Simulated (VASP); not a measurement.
## Run report: Si3C, potential calculation (part 1 of 2)

System: Si3C (interface cell, 8 atoms in the cell).
Method: Kohn-Sham DFT of a periodic cell, LDA, VASP PAW LDA potentials, recommended, no spin polarisation (VASP 6.6.1).

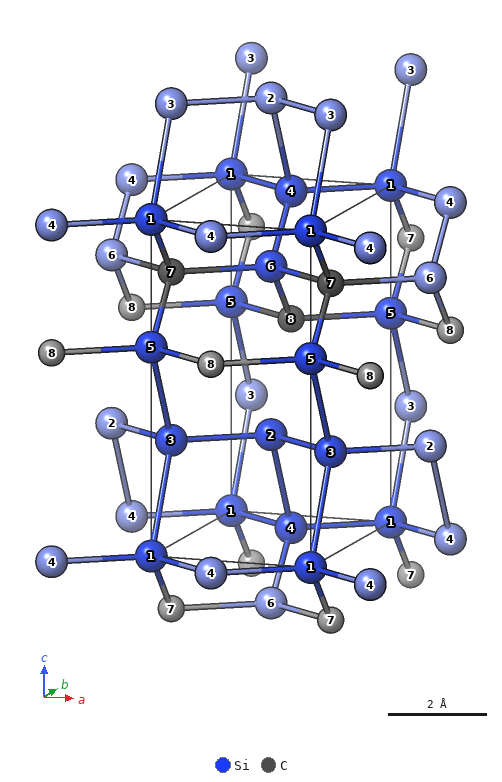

Fig. 1: The structure as given in the input (ball-and-stick view of the cell of the calculation, seen slightly off an axis; neighbours outside the cell are drawn fainter; atoms are numbered from 1 in the order of the input).

INCAR:
```
SYSTEM = Si3C
  PREC = Accurate
  ENCUT = 220
  EDIFF = 1E-6
  ISMEAR = 0
  SIGMA = 0.05
  LREAL = .False.
  LASPH = .True.
  NELM = 80
  ALGO = Normal
  ISIF = 2
  LWAVE = .False.
  LCHARG = .True.
  GGA = CA
  LVHAR = .True.
  KPAR = 2
```

KPOINTS:
```
Automatic mesh
0
Gamma
  3 2 2
  0 0 0
```

POSCAR:
```
Si3C
1.0
    3.4640085065      0.0000000000      0.0000000000
    0.0000000000      4.8988478100      0.0000000000
    0.0000000000      0.0000000000      7.0411226868
Si C
6 2
Direct
    0.0000000000      0.0000000000      0.0000000000
    0.5000000000      0.5000000000      0.3102187038
    0.0000000000      0.2500000000      0.3102187038
    0.5000000000      0.7500000000      0.0000000000
    0.0000000000      0.0000000000      0.6204374076
    0.5000000000      0.5000000000      0.8102187038
    0.0000000000      0.2500000000      0.8102187038
    0.5000000000      0.7500000000      0.6204374076
```

Machine: 2 threads of Intel Xeon (Granite Rapids), 64 GiB of memory available, shared host.

Launched with:
```bash
cat potpaw_LDA.64/Si/POTCAR potpaw_LDA.64/C/POTCAR > POTCAR
mpirun -np 2 vasp_std > vasp.out
```

OSZICAR:
```
N       E                     dE             d eps       ncg     rms          rms(c)
DAV:   1     0.396706706650E+02    0.39671E+02   -0.79359E+03   336   0.648E+02
DAV:   2    -0.480272940226E+02   -0.87698E+02   -0.82933E+02   458   0.143E+02
DAV:   3    -0.526538841886E+02   -0.46266E+01   -0.44966E+01   440   0.335E+01
DAV:   4    -0.527443016051E+02   -0.90417E-01   -0.90181E-01   451   0.501E+00
DAV:   5    -0.527460824287E+02   -0.17808E-02   -0.17803E-02   435   0.617E-01    0.158E+01
DAV:   6    -0.494467562794E+02    0.32993E+01   -0.92641E+00   426   0.152E+01    0.904E+00
DAV:   7    -0.490567077023E+02    0.39005E+00   -0.16016E+00   414   0.743E+00    0.388E+00
DAV:   8    -0.489949903693E+02    0.61717E-01   -0.34224E-01   427   0.322E+00    0.127E+00
DAV:   9    -0.489907391386E+02    0.42512E-02   -0.33717E-02   452   0.119E+00    0.535E-01
DAV:  10    -0.489898018984E+02    0.93724E-03   -0.76397E-03   446   0.516E-01    0.202E-01
DAV:  11    -0.489898150707E+02   -0.13172E-04   -0.14116E-03   406   0.220E-01    0.733E-02
DAV:  12    -0.489898035742E+02    0.11496E-04   -0.26293E-04   452   0.983E-02    0.415E-02
DAV:  13    -0.489898006179E+02    0.29564E-05   -0.56072E-05   475   0.455E-02    0.182E-02
DAV:  14    -0.489898011338E+02   -0.51596E-06   -0.89168E-06   401   0.160E-02
   1 F= -.48989801E+02 E0= -.48987478E+02  d E =-.464596E-02
```

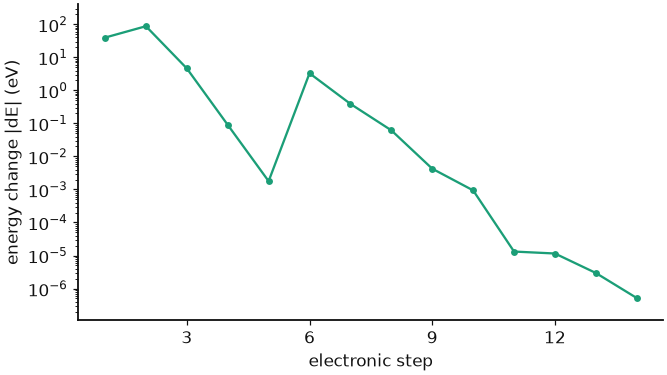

Fig. 2: Convergence of the self-consistent field: energy change |dE| against the electronic step. It takes 14 electronic steps. The density is held fixed in the first few steps, and dE rises again when its update begins.

Parts of OUTCAR:
```
SYSTEM = Si3C
   PREC = Accurate
   ENCUT = 220
   EDIFF = 1E-6
   ISMEAR = 0
   LREAL = .False.
   LASPH = .True.
   NELM = 80
   ISIF = 2
   GGA = CA

 ion  position               nearest neighbor table
   1  0.000  0.000  0.000-   7 1.81   4 2.12   4 2.12   3 2.50   5 2.67
   2  0.500  0.500  0.310-   3 2.12   3 2.12   4 2.50   8 2.50
   3  0.000  0.250  0.310-   2 2.12   2 2.12   1 2.50   5 2.50
   4  0.500  0.750  0.000-   6 1.81   1 2.12   1 2.12   2 2.50
   5  0.000  0.000  0.620-   7 1.81   8 2.12   8 2.12   3 2.50   1 2.67
   6  0.500  0.500  0.810-   8 1.81   4 1.81   7 2.12   7 2.12
   7  0.000  0.250  0.810-   5 1.81   1 1.81   6 2.12   6 2.12
   8  0.500  0.750  0.620-   6 1.81   5 2.12   5 2.12   2 2.50

  LATTYP: Found a simple orthorhombic cell.
 ALAT       =     3.4640085065
 B/A-ratio  =     1.4142135624
 C/A-ratio  =     2.0326516732

  Lattice vectors:

 A1 = (   3.4640085065,   0.0000000000,   0.0000000000)
 A2 = (   0.0000000000,   4.8988478100,   0.0000000000)
 A3 = (   0.0000000000,   0.0000000000,   7.0411226868)

Analysis of symmetry for initial positions (statically):
=====================================================================
 Subroutine PRICEL returns:
 Original cell was already a primitive cell.

 Routine SETGRP: Setting up the symmetry group for a
 simple orthorhombic supercell.

 Subroutine GETGRP returns: Found  2 space group operations
 (whereof  2 operations were pure point group operations)
 out of a pool of  8 trial point group operations.

The static configuration has the point symmetry C_1h.

Analysis of symmetry for dynamics (positions and initial velocities):
=====================================================================
 Subroutine PRICEL returns:
 Original cell was already a primitive cell.

 Routine SETGRP: Setting up the symmetry group for a
 simple orthorhombic supercell.

 Subroutine GETGRP returns: Found  2 space group operations
 (whereof  2 operations were pure point group operations)
 out of a pool of  8 trial point group operations.

The dynamic configuration has the point symmetry C_1h.

 Subroutine INISYM returns: Found  2 space group operations
 (whereof  2 operations are pure point group operations),
 and found     1 'primitive' translations

----------------------------------------------------------------------------------------

                                     Primitive cell

  volume of cell :     119.4854

  direct lattice vectors                    reciprocal lattice vectors
     3.464008506  0.000000000  0.000000000     0.288682894  0.000000000  0.000000000
     0.000000000  4.898847810  0.000000000     0.000000000  0.204129632  0.000000000
     0.000000000  0.000000000  7.041122687     0.000000000  0.000000000  0.142022806

  length of vectors
     3.464008506  4.898847810  7.041122687     0.288682894  0.204129632  0.142022806

  position of ions in fractional coordinates (direct lattice)
     0.000000000  0.000000000  0.000000000
     0.500000000  0.500000000  0.310218704
     0.000000000  0.250000000  0.310218704
     0.500000000  0.750000000  0.000000000
     0.000000000  0.000000000  0.620437408
     0.500000000  0.500000000  0.810218704
     0.000000000  0.250000000  0.810218704
     0.500000000  0.750000000  0.620437408

  ion indices of the primitive-cell ions
   primitive index   ion index
                 1           1
                 2           2
                 3           3
                 4           4
                 5           5
                 6           6
                 7           7
                 8           8

----------------------------------------------------------------------------------------

 KPOINTS: Automatic mesh

Automatic generation of k-mesh.
 Grid dimensions read from file:
 generate k-points for:    3    2    2

 Generating k-lattice:

  Cartesian coordinates                     Fractional coordinates (reciprocal lattice)
     0.096227631  0.000000000  0.000000000     0.333333333  0.000000000  0.000000000
     0.000000000  0.102064816  0.000000000     0.000000000  0.500000000  0.000000000
     0.000000000  0.000000000  0.071011403     0.000000000  0.000000000  0.500000000

  Length of vectors
     0.096227631  0.102064816  0.071011403

  Shift w.r.t. Gamma in fractional coordinates (k-lattice)
     0.000000000  0.000000000  0.000000000

 Subroutine IBZKPT returns following result:
 ===========================================

 Found      8 irreducible k-points:

 Following reciprocal coordinates:
            Coordinates               Weight
  0.000000  0.000000  0.000000      1.000000
  0.333333  0.000000  0.000000      2.000000
  0.000000  0.500000  0.000000      1.000000
  0.333333  0.500000  0.000000      2.000000
  0.000000  0.000000  0.500000      1.000000
  0.333333  0.000000  0.500000      2.000000
  0.000000  0.500000  0.500000      1.000000
  0.333333  0.500000  0.500000      2.000000
   k-points           NKPTS =      8   k-points in BZ     NKDIM =      8   number of bands    NBANDS=     21
   number of dos      NEDOS =    301   number of ions     NIONS =      8
   total plane-waves  NPLWV =  15552
   dimension x,y,z NGX =    18 NGY =   24 NGZ =   36
   dimension x,y,z NGXF=    36 NGYF=   48 NGZF=   72
   ions per type =               6   2
   NGX,Y,Z   is equivalent  to a cutoff of   8.64,  8.14,  8.50 a.u.
   NGXF,Y,Z  is equivalent  to a cutoff of  17.28, 16.29, 17.00 a.u.
 SYSTEM =  Si3C
   PREC   = accura    normal or accurate (medium, high low for compatibility)
   ISTART =      0    job   : 0-new  1-cont  2-samecut
   ICHARG =      2    charge: 1-file 2-atom 10-const
   ISPIN  =      1    spin polarized calculation?
   LNONCOLLINEAR =      F non collinear calculations
   LSORBIT =      F    spin-orbit coupling
   LASPH  =      T    aspherical Exc in radial PAW
   ENCUT  =  220.0 eV  16.17 Ry    4.02 a.u.   4.19  5.92  8.52*2*pi/ulx,y,z
   NELM   =     80;   NELMIN=  2; NELMDL= -5     # of ELM steps
   EDIFF  = 0.1E-05   stopping-criterion for ELM
   LREAL  =      F    real-space projection
   EDIFFG = 0.1E-04   stopping-criterion for IOM
   NSW    =      0    number of steps for IOM
   IBRION =     -1    ionic relax: 0-MD 1-quasi-New 2-CG
   NFREE  =      0    steps in history (QN), initial steepest desc. (CG)
   ISIF   =      2    stress and relaxation
   ISYM   =      2    0-nonsym 1-usesym 2-fastsym
   POTIM  = 0.5000    time-step for ionic-motion
   TEBEG  =    0.0;   TEEND  =   0.0 temperature during run
   PSTRESS=    0.0 pullay stress
   NELECT =      32.0000    total number of electrons
   NUPDOWN=      -1.0000    fix difference up-down
   EMIN   =  10.00;   EMAX   =-10.00  energy-range for DOS
   EFERMI =   0.00;   METHOD = LEGACY
   ISMEAR =     0;   SIGMA  =   0.05  broadening in eV -4-tet -1-fermi 0-gaus
   EFERMI_NEDOS =   21; number of points for ismear=-14 and -15
   IALGO  =     38    algorithm
   IMIX   =      4    mixing-type and parameters
     AMIX     =   0.40;   BMIX     =  1.00
     AMIX_MAG =   1.60;   BMIX_MAG =  1.00
  volume/ion in A,a.u.               =      14.94       100.79
  Fermi-wavevector in a.u.,A,eV,Ry     =   1.055245  1.994124 15.150653  1.113542
  Thomas-Fermi vector in A             =   2.190436
   LORBIT       =      0    0 simple, 1 ext, 2 COOP (PROOUT), +10 PAW based schemes
   GGA     = CA    functional components
   LHFCALC =     F    Hartree Fock is set to
   AEXX    =    0.0000 exact exchange contribution
   IVDW    =     0    specifies the selected vdW correction
   LEPSILON=     F    determine dielectric tensor
   LRPA    =     F    only Hartree local field effects (RPA)
 non-spin polarized calculation
 Gauss-broadening in eV      SIGMA  =   0.05
  energy-cutoff  :      220.00
  volume of cell :      119.49
 maximum number of plane-waves:       899
 NGX is ok and might be reduce to    18
   NGX =  9   NGY = 11   NGZ = 17

 number of electron      31.9999994 magnetization

 Free energy of the ion-electron system (eV)
  ---------------------------------------------------
  ext. energy  EPLUGINS =         0.00000000
  ---------------------------------------------------
  free energy    TOTEN  =       -48.98980113 eV

  energy without entropy =      -48.98515518  energy(sigma->0) =      -48.98747815

 E-fermi :   7.1147     XC(G=0): -10.3745     alpha+bet :-13.8586

 val. band max:        7.1092477698   @ k =   0.0000   0.0000   0.0000
 cond. band min:       7.1201569046   @ k =   0.0000   0.5000   0.0000
 fundamental gap:      0.0109091348
 Fermi energy:         7.1147023372
```

The VASP run behind this (8 atoms in its input) took 2.2 s (wall time) on 2 MPI ranks of Intel Xeon 6975P-C (Granite Rapids). The machine was shared, so the time is rough.
